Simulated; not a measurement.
# Which axis? Three views of KLaSe₂

KLaSe₂ in the tetragonal space group P4̄m2; a = 4.667 Å and c = 7.676 Å. Cell and atoms were relaxed with PBEsol.

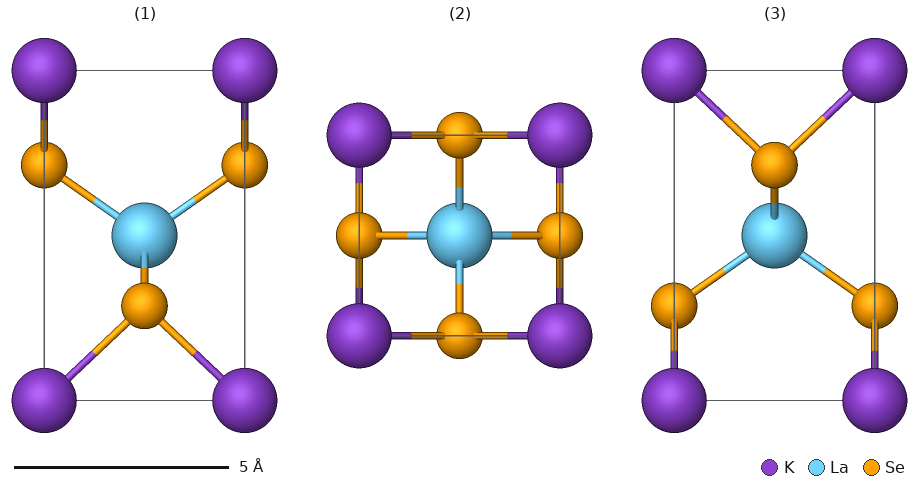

## Questions

1. Which panel looks down c?

## Answers

1. Panel (2). Down c the outline of a tetragonal cell is a square, 4.67 Å on a side. The other two show rectangles of 4.67 by 7.68 Å.

Atoms that lie behind one another merge in such a view: the 13 balls drawn show at 8 places down a, 8 places down b and 9 places down c.

This arrangement was built for the calculation; it isn't taken from a measured crystal.

Measured cost: 15 s on 2 threads of AMD EPYC 9R45 (Zen 5), shared host (cell relaxation, PBEsol, KLaSe2, 4 atoms, k-mesh 6×6×4, cutoff 420 eV).
